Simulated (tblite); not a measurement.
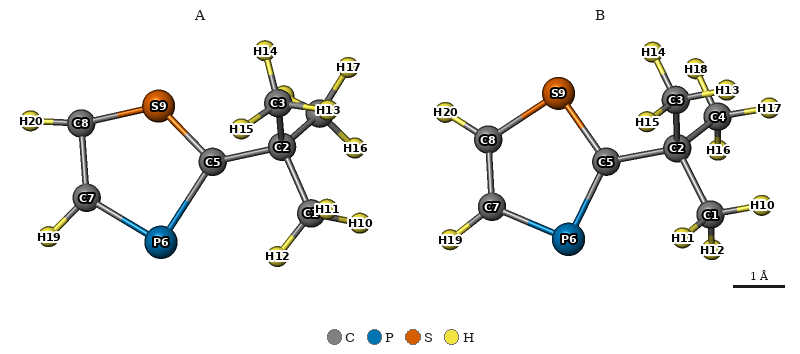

Two geometries of C₇H₁₁PS, drawn at one scale. One is the start of a relaxation, the other its converged end. Style: ball-and-stick. Shown at a tilt.

All numbers below come from GFN2-xTB geometry optimisation, gas phase in tblite 0.8.0. 

Which of the two is the end point?

Structure B is the relaxed one. The atom that moves furthest after the best rigid fit is H11 (1.08 Å). Largest moves by element: H 1.08 Å, C 0.38 Å, S 0.25 Å, P 0.18 Å. Near-neighbour distances that change, for instance: C5–P6 1.903 → 1.715 Å, C7–C8 1.497 → 1.350 Å, C5–S9 1.640 → 1.733 Å, P6–C7 1.843 → 1.767 Å. Bond angles that change, for instance: S9–C8–H20 165.0° → 117.0°, C5–S9–C8 124.9° → 95.5°, C7–C8–H20 99.9° → 126.3°. Groups turn about C1–C2 by about 60°, C2–C4 by about 50°. The energy falls by 3.849 eV in 104 geometry steps. The run took 0.8 s on 1 thread of Intel(R) Xeon(R) 6975P-C, on a shared host.
